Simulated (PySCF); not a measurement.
# C₄H₉FSSi₂: what the fields show

```xyz
17

F    -2.1505    1.1580    2.2654
C    -2.0763    1.1252    0.8949
C    -3.0806    0.1749    0.2016
C    -1.8608   -0.5156   -0.3359
C    -0.9808    0.2593    0.3122
Si    0.8646    0.3284    0.5418
S     1.6366   -1.0952   -0.8748
Si    3.7488   -1.0201   -0.5235
H    -2.0921    2.1649    0.5560
H    -3.7482    0.6347   -0.5261
H    -3.6610   -0.4146    0.9096
H    -1.7496   -1.3385   -1.0167
H     1.3861    1.6544    0.2106
H     1.2717   -0.0729    1.8854
H     4.0039   -1.4098    0.8576
H     4.2786   -1.9667   -1.4872
H     4.2025    0.3459   -0.7548
```

Geometry: GFN2-xTB.

These are results of PySCF 2.14.0, B3LYP/def2-SVPD, SCF density, gas phase, not measurements.

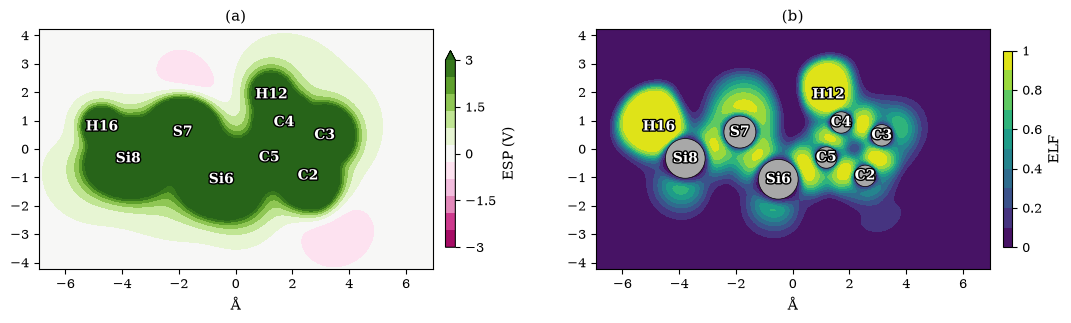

Figure 1. (a) molecular electrostatic potential; (b) ELF on the plane of atoms C3, C4 and H12. Grey discs cover the atomic cores in the ELF map.

### What do the fields say about this system?

- The section cuts through C, Si, S and H sites.
- C–C (1.34 Å): the ELF peaks at about 0.90 between the atoms; a multiple bond.
- C–Si (1.86 Å): the ELF peaks at about 1 between the atoms, as expected for a shared electron pair.
- Si–S (2.14 Å): the ELF peaks at about 0.90 between the atoms: a covalent bond.
- C–H (1.07 Å): the ELF climbs to about 1 towards the hydrogen, as it does in any bond to H; an ordinary covalent bond to hydrogen.
- C–C (1.50 Å): the ELF peaks at about 0.95 between the atoms; a shared electron pair.
- The ELF also peaks beside S7, away from the bonds: lone-pair regions.
- In this plane, outside the dense part of the molecule, the potential is most negative (−0.5 V) near F1, which lies off the plane.

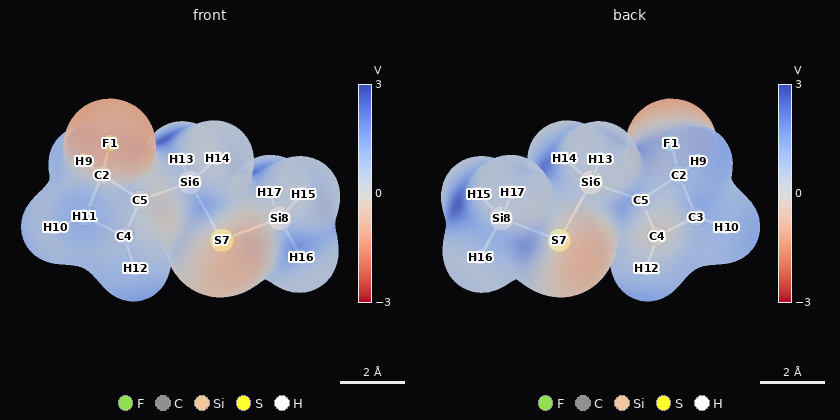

Figure 2. The molecular electrostatic potential painted on the density surface at 0.004 e/bohr³, seen from the front and from behind; the colour scale runs from red (negative) to blue (positive).

### Which sites attract a positive test charge, and which a negative one?

A positive charge is drawn to the negative regions and a negative charge to the positive ones. The most negative region (about −1.1 V) lies over F1, the most positive (about +2.5 V) over Si6 and Si8.

The TDDFT B3LYP/def2-SVPD run behind this (17 atoms in its input) needed 1.9 min of wall time on one thread of Arm Neoverse N1, with a peak memory of 0.98 GiB. The host was shared with other jobs.
